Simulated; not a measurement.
# Electronic density of states of liquid W at 5000 K

Liquid W at 5000 K. The cell, 67 atoms, is a snapshot of molecular dynamics with a classical force field. Calculated with the PBE functional (a plane-wave cutoff of 420 eV and 2 × 2 × 2 k-points). The curves show what each shell contributes.

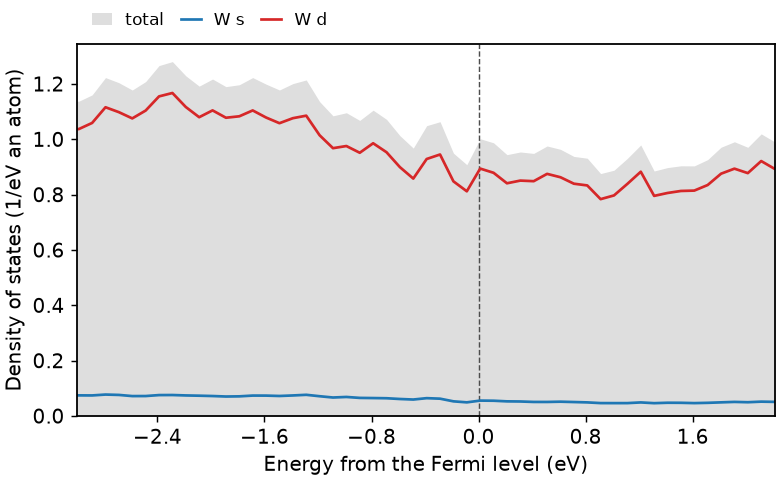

There is no gap: within half an eV of the Fermi level the cell has 0.98 states per eV and atom on average, almost all W d. Spin–orbit coupling is left out.

The run (SCF and DOS, PBE, W, 67 atoms, k-mesh 2×2×2, cutoff 420 eV) took 2.2 min on 8 threads of Intel Xeon Platinum 8259CL at 2.50GHz (Skylake/Cascade Lake), shared host.
